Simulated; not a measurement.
**Run report: RbLuSe$_{2}$, single-point calculation**

RbLuSe$_{2}$ (R-3m, 4 atoms in the cell), computed with DFT PBE, scalar-relativistic, plane waves, PAW, no spin polarisation.

The structure was built on a prototype by a generator; it need not be a known phase. Figures and captions count atoms from 1; the log counts them from 0 in places.

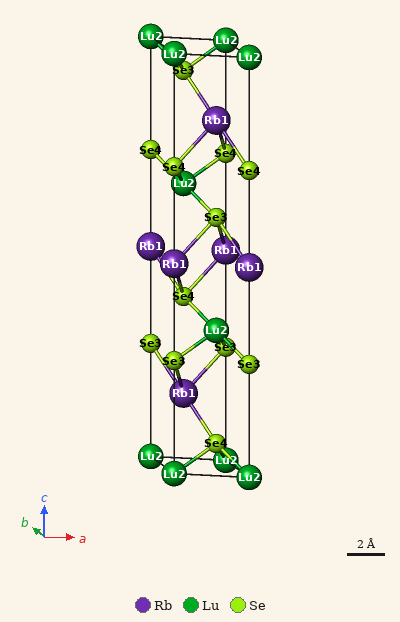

Fig. 1: The input geometry (ball-and-stick view of the cell 3 times as large as that of the calculation, set on its symmetry axes, seen slightly off an axis; atoms are numbered from 1 in the order of the input).

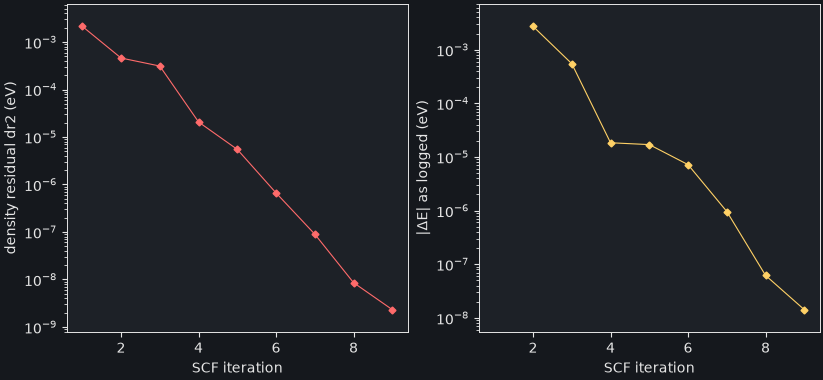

Fig. 2: Convergence of the self-consistent field: density residual dr2 and size of the energy change against the SCF iteration. The residual falls at every step.

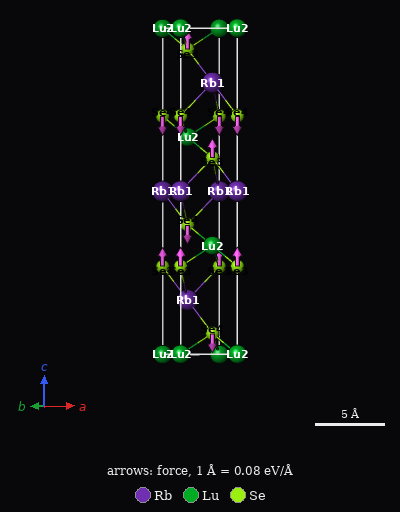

Fig. 3: Forces on the atoms as pink arrows (ball-and-stick view of the cell 3 times as large as that of the calculation, set on its symmetry axes, seen at an oblique angle; atoms are numbered from 1 in the order of the input). The largest act on Se3, Se4 (0.12 eV/Å). The geometry is not a stationary point of this energy.

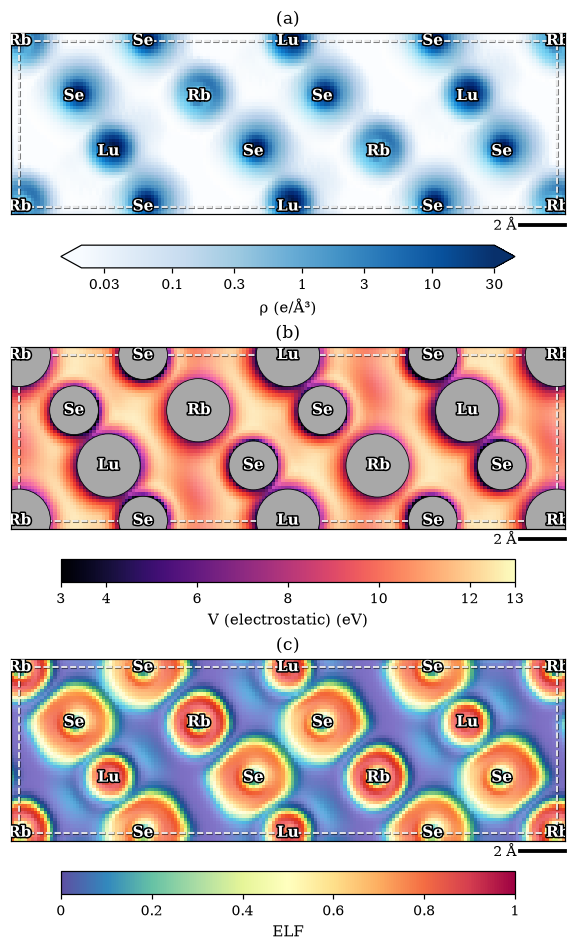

Fig. 4: (a) valence electron density; (b) electrostatic potential energy of an electron; (c) ELF on the (110) plane of the conventional cell. Grey discs, where drawn, cover atomic cores. Atoms in the plane: Rb, Lu and Se. Lu–Se (2.89 Å): the density is about 0.27 e/Å³ at the midpoint; the ELF is about 0.40 at the midpoint, as expected for ionic bonding with no shared pair. Rb–Se (3.46 Å): ρ at the midpoint is about 0.08 e/Å³; the ELF peaks at about 0.80 in the valence shell of Se, 0.9 Å from its nucleus, and drops to about 0.05 between the two atoms, which marks a largely ionic contact. Away from the nuclei the density in this plane falls to 0.007 e/Å³ at its lowest. The strong features right at Rb and Lu lie inside the PAW spheres (semicore, d or f shells) and say nothing about bonding. Outside the cores the potential energy rises away from the atoms and is highest about 2.4 Å from the nearest atoms; outside the discs it spans about 8 eV, and its zero is arbitrary. The fields are those of the smooth PAW valence density.

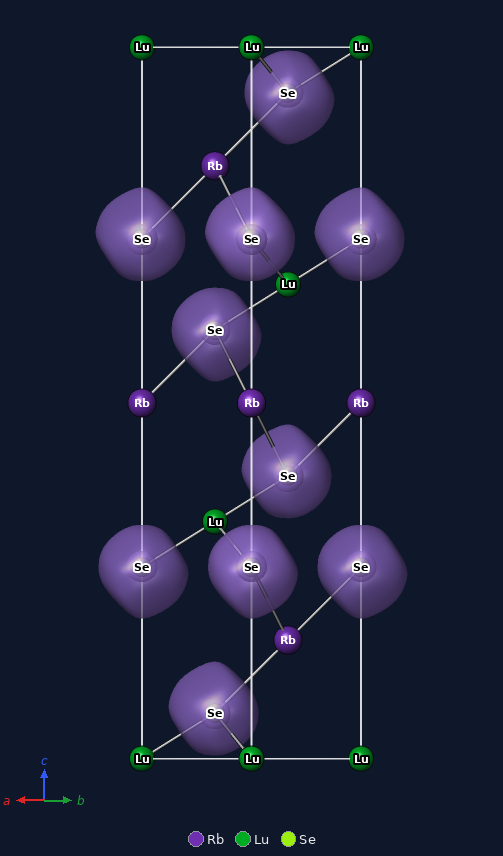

Fig. 5: Isosurface of the ELF at 0.6 (purple), seen along [110]. Only the valence region is drawn (cores and ρ < 0.01 e/Å³ removed). Sticks mark near contacts. The outline is the cell set on symmetry axes. Profiles from the grid: Lu–Se (2.89 Å): the ELF is about 0.40 at the midpoint (ionic bonding with no shared pair). Rb–Se (3.46 Å): the ELF peaks at about 0.80 in the valence shell of Se, 0.9 Å from its nucleus, and drops to about 0.05 between the two atoms (two separate closed shells).

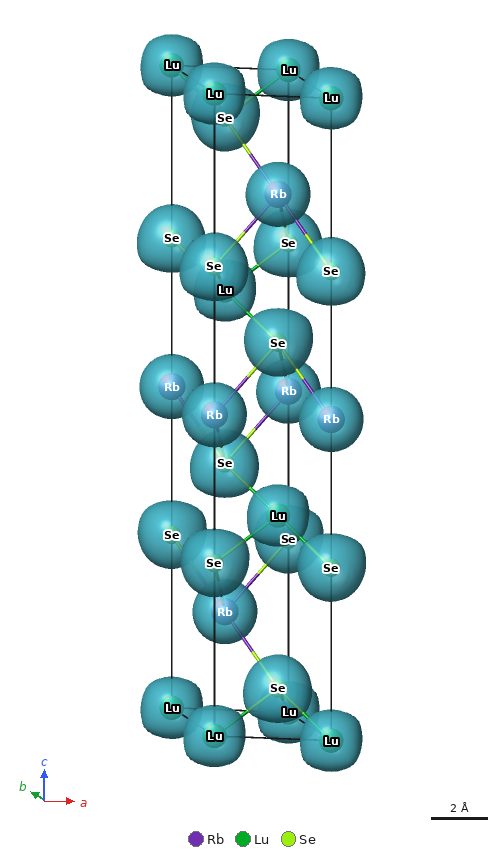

Fig. 6: Isosurface of the valence charge density (pseudo) at 0.3 e/Å³ (cyan), seen slightly off an axis. Sticks mark near contacts. The outline is the cell set on symmetry axes. At this value the density breaks into separate islands; it holds about 85 % of the electrons treated as valence (semicore included). It is pinched off along the Lu–Se (2.89 Å) and Rb–Se (3.46 Å) contacts. On the grid the lowest density along these lines, outside the cores, is 0.26 e/Å³ (Lu–Se, 2.89 Å) and 0.08 e/Å³ (Rb–Se, 3.46 Å).

These pictures come from the run below.

**Input**
```yaml
crystal:
  lattice:
    - [2.1191878772, 1.2235136914, 7.9485086107]
    - [-2.1191878772, 1.2235136914, 7.9485086107]
    - [0.0, -2.4470273828, 7.9485086107]
  atoms:
    - { symbol: Rb, position: [0.5, 0.5, 0.5] }
    - { symbol: Lu, position: [0.0, 0.0, 0.0] }
    - { symbol: Se, position: [0.2691517632, 0.2691517632, 0.2691517632] }
    - { symbol: Se, position: [0.7308482368, 0.7308482368, 0.7308482368] }
basis:
  ecutwfc: 420
kpoints:
  mp_grid: { grid: [9, 9, 9] }
hamiltonian:
  xc: pbe
scf:
  occupations: { method: gaussian, width: 0.05 }
output:
  forces: true
  stress: true
  eigenvalues: true
  write_density: true
  write_potential: true
  elf: true
  volumetric_format: npy
```

Launch command:
```bash
dft run input.yaml --threads 4 --pin off --max-ram 10240MiB --backend cpu --events-out ev --progress --plain --runs-dir out
```

**Log**
```
basis.fft_grid_basis auto: the FFT boxes are laid along the combinations [[1, -1, 0], [0, 1, 0], [0, -1, 1]] of the cell's own vectors, 4.238, 8.317 and 4.238 Å long. The dense box has 30×60×30 points. Along the cell's own vectors, as sized, it would have 60×60×60, 4.00 times as many. Of the 12 symmetry operations that the crystal satisfies within crystal.symmetry.tolerance (time reversal apart; of a slab, those that keep its plane) the dense box along the cell's own vectors carries 12, and the one as laid loses 8 of those. basis.fft_grid_basis: typed keeps the cell's own vectors: state it where this run's energies or levels are differenced outside the engine with another run's, or held beside a run that keeps those vectors. Those combinations have planes normal to reciprocal vector 3, as the cell's own vectors have. Each planar average written beside output.write_density, output.write_potential has a row for each plane of the box: 30. The volumetric files lie along those combinations, not along the cell's own vectors: a cube or XSF file states them, and fields.json those of NumPy files.
Engine: dft, x86_64-unknown-linux-gnu
Pseudopotentials: kind: paw
Pseudopotential: Rb, paw, valence charge 9, recommended cutoff 420 eV (normal), Rb.paw
Pseudopotential: Lu, paw, valence charge 25, recommended cutoff 420 eV (normal), Lu.paw
Pseudopotential: Se, paw, valence charge 16, recommended cutoff 420 eV (normal), Se.paw
Functional definition: PBE
  parameter kappa = 0.804
  parameter beta = 0.06672455060314922
  exchange = pbe_x(kappa = kappa, mu = beta*pi^2/3)
  correlation = pbe_c(beta = beta)
Crystal: 4 atoms, lattice volume = 123.656 Å³
Basis set: ecut = 420 eV, 2415 PW (Γ), FFT grids on a1−a2, a2, −a2+a3, exchange–correlation on 60×120×60 points (8 copies of the dense FFT grid, shifted against one another)
Bands: 40, of which v1, the nominal top of the filled ones, is band 33 counted from 1 (32 counted from 0)
Symmetry: 12 space group operations
Space group: R-3m (ITA 166), of the structure as read, at distance tolerance 5.0e-5 Å
k-points: 85 of 729
Non-local potential: Rb, projectors of the file, l = 0: 3, l = 1: 2, l = 2: 2
Non-local potential: Lu, projectors of the file, l = 0: 3, l = 1: 2, l = 2: 2, l = 3: 3
Non-local potential: Se, projectors of the file, l = 0: 2, l = 1: 2, l = 2: 3, l = 3: 1
PAW form: soft (Blöchl's): semilocal exchange-correlation on the pseudo side does not see the compensation charge
PAW one-centre angular grid: Rb, 110 points (default); XC on 64 Gauss nodes
PAW one-centre angular grid: Lu, 590 points (default); XC on 64 Gauss nodes
PAW one-centre angular grid: Se, 590 points (default); XC on 64 Gauss nodes
Initial density: superposition of atomic densities (neutral atoms: chi_scale 0, normalization atom), corrected by the library's trained network
Initial wavefunctions: pseudopotential atomic-orbital guess
Functional: x = pbe(κ = 0.804, μ = 0.2195149727645171), c = pbe(β = 0.06672455060314922)
SCF iter   1: F=—  HF=-28944.644504 eV  |F-HF|=—  |Δ(HF+E_count)|=         —  Δρ=1.03e-3  dr2=2.14e-3  ethr=1.77e-3  ⟨swp⟩=8.1  Hψ=15345  notcnv=0  defer=10
preconditioner: auto → Resta (q_TF=auto, 2.457 Å⁻¹)  ε∞=5.1  [insulator: Δε(μ)=2.092 eV  Ē_g=9.843 eV  σ=0.050 eV  W_gap=1.00  n_scr=30 (ndim 8)  ℏωp=20.0 eV  f_vac=0.110  D(μ)=0.00/eV (n_scr^D=0)  ε∞_Penn≈5.1]
SCF iter   2: F=—  HF=-28944.641775 eV  |F-HF|=—  |Δ(HF+E_count)|=   2.73e-3  Δρ=6.22e-4  dr2=4.60e-4  ethr=3.24e-6  ⟨swp⟩=3.1  Hψ=10063  notcnv=0  defer=122
SCF iter   3: F=—  HF=-28944.641226 eV  |F-HF|=—  |Δ(HF+E_count)|=   5.49e-4  Δρ=3.92e-4  dr2=3.12e-4  ethr=6.97e-7  ⟨swp⟩=3.0  Hψ=6917  notcnv=0  defer=122
SCF iter   4: F=—  HF=-28944.641244 eV  |F-HF|=—  |Δ(HF+E_count)|=   1.84e-5  Δρ=1.48e-4  dr2=2.07e-5  ethr=4.73e-7  ⟨swp⟩=2.0  Hψ=6008  notcnv=0  defer=122
SCF iter   5: F=—  HF=-28944.641227 eV  |F-HF|=—  |Δ(HF+E_count)|=   1.70e-5  Δρ=6.60e-5  dr2=5.47e-6  ethr=3.13e-8  ⟨swp⟩=3.0  Hψ=8247  notcnv=0  defer=122
SCF iter   6: F=—  HF=-28944.641220 eV  |F-HF|=—  |Δ(HF+E_count)|=   7.19e-6  Δρ=2.69e-5  dr2=6.64e-7  ethr=8.29e-9  ⟨swp⟩=2.0  Hψ=6008  notcnv=0  defer=122
SCF iter   7: F=—  HF=-28944.641219 eV  |F-HF|=—  |Δ(HF+E_count)|=   9.61e-7  Δρ=9.36e-6  dr2=8.97e-8  ethr=1.52e-10  ⟨swp⟩=16.4  Hψ=40999  notcnv=0
SCF iter   8: F=—  HF=-28944.641219 eV  |F-HF|=—  |Δ(HF+E_count)|=   6.18e-8  Δρ=2.99e-6  dr2=8.55e-9  ethr=1.36e-10  ⟨swp⟩=13.7  Hψ=36706  notcnv=0
SCF iter   9: F=-28944.641219 eV  HF=-28944.641219 eV  |F-HF|=1.64e-8  |Δ(HF+E_count)|=   1.42e-8  Δρ=1.81e-6  dr2=2.31e-9  ethr=1.30e-11  ⟨swp⟩=11.5  Hψ=27579  notcnv=0
SCF 1 converged in 9 iterations: F = -28944.641219 eV  dr2 = 2.31e-9
  greatest PAW one-centre occupation: 1.000 electrons in one spin orbital (limit 2), on the Se atom at site 3 (counted from 0), in its partial waves of l = 2
SCF converged after 9 iterations
Free energy (F): -28944.641219 eV
Harris-Foulkes:  -28944.641219 eV  (|F-HF|=1.64e-8)
Internal energy: -28944.641219 eV  (E = F + TS)
E sigma→0 (E₀):  -28944.641219 eV
Fermi energy:    8.241382 eV
--- Per-component energies (eV) ---
  E_band       = -955.442696
  E_kinetic    = 847.232235
  E_local      = -15422.354758  (includes V_loc(G=0)·N_el)
  E_nonlocal   = -443.494281
  E_hartree    = 6949.687597
  E_xc         = -558.708125
  E_vxc        = -593.535712  (∫ρ·V_xc dr)
  E_paw        = -13813.122053  (= ΣΔE_a)
  E_vpaw       = 757.331121  (= ΣTr[D̂ρ^β])
  E_aug_tail   = -0.001149  (compensation charges beyond the density's cutoff)
  E_ewald      = -6503.880684
  E_smearing   = -0.000000  (= −TS)
  E_closure    = 0.000000  (closes the sum)
  Σ components = -28944.641219   (vs F -28944.641219, Δ=0.00e0)
--- Forces (eV/Å), atoms counted from 1 ---
  atom   1  Rb    -0.00000000    -0.00000000     0.00000000
  atom   2  Lu     0.00000000     0.00000000     0.00000000
  atom   3  Se     0.00000000    -0.00000000     0.11745353
  atom   4  Se    -0.00000000     0.00000000    -0.11745353
  max |Σ_I F_I| component: 1.39e-17 eV/Å
--- Stress (GPa, compression-positive) ---
       -1.529793       0.000000      -0.000000
        0.000000      -1.529793       0.000000
       -0.000000       0.000000      -0.597446
  P = ⅓ Tr σ = -1.2190 GPa (-12.190 kbar)
--- Band table (eV; the first three rows and the last of 85) ---
  k-point 0: bands = ["-48.4999", "-38.7675", "-38.7675", "-38.7673", "-38.7673", "-38.7622", "-38.7622", "-38.7619", "-38.7619", "-38.7588", "-38.7588", "-19.1924", "-19.1216", "-19.1156", "-19.1156", "-4.6766", "-4.3239", "-3.1175", "-3.1175", "-2.8129", "2.7736", "2.7736", "2.7822", "2.7916", "2.7958", "2.7958", "2.8214", "4.0697", "5.6348", "5.6348", "6.9411", "7.1842", "7.1842", "9.7260", "10.3323", "10.4511", "10.4511", "11.9938", "12.3806", "12.3806"]
  k-point 1: bands = ["-48.4997", "-38.7674", "-38.7674", "-38.7673", "-38.7673", "-38.7622", "-38.7622", "-38.7619", "-38.7619", "-38.7588", "-38.7588", "-19.1910", "-19.1230", "-19.1176", "-19.1171", "-4.6262", "-4.2937", "-3.1526", "-3.1284", "-2.8443", "2.7740", "2.7757", "2.7824", "2.7923", "2.7939", "2.7955", "2.8184", "4.1913", "5.4763", "5.6658", "6.5713", "6.9590", "7.0256", "10.1354", "10.3178", "10.6876", "10.7583", "11.7630", "12.4288", "12.9478"]
  k-point 2: bands = ["-48.4995", "-38.7674", "-38.7674", "-38.7674", "-38.7673", "-38.7622", "-38.7621", "-38.7619", "-38.7619", "-38.7588", "-38.7588", "-19.1875", "-19.1396", "-19.1208", "-19.1093", "-4.4904", "-4.2298", "-3.2275", "-3.1559", "-2.9205", "2.7772", "2.7806", "2.7822", "2.7872", "2.7953", "2.7988", "2.8114", "4.4250", "5.1678", "5.6884", "5.7410", "6.6962", "6.8586", "9.9905", "10.7730", "11.1778", "11.4829", "12.0063", "12.5921", "12.6171"]
  k-point 84: bands = ["-48.4997", "-38.7674", "-38.7674", "-38.7673", "-38.7673", "-38.7622", "-38.7622", "-38.7619", "-38.7619", "-38.7588", "-38.7588", "-19.1922", "-19.1224", "-19.1171", "-19.1170", "-4.7786", "-4.0358", "-3.1368", "-3.1285", "-2.9834", "2.7739", "2.7755", "2.7806", "2.7893", "2.7934", "2.7955", "2.8184", "4.4901", "5.3112", "5.6978", "6.4624", "6.6512", "6.9599", "10.1750", "10.6848", "10.7096", "11.2663", "11.7948", "12.4294", "12.7727"]
```

**Key numbers**

```csv
quantity,value
outcome,converged
space group (tolerance 0.01 Å),R-3m (166)
electrons treated,66
free energy,−28944.6412 eV
Fermi energy,8.241 eV
gap on the k-point mesh,2.12 eV
pressure,−1.22 GPa
largest force (length of the vector),0.117 eV/Å
hardware,"4 threads of Intel Xeon @ 2.50GHz (Skylake/Cascade Lake), 16 GiB of memory available, shared host"
wall time,12 s (CPU time 46 s)
peak memory,0.73 GiB
```
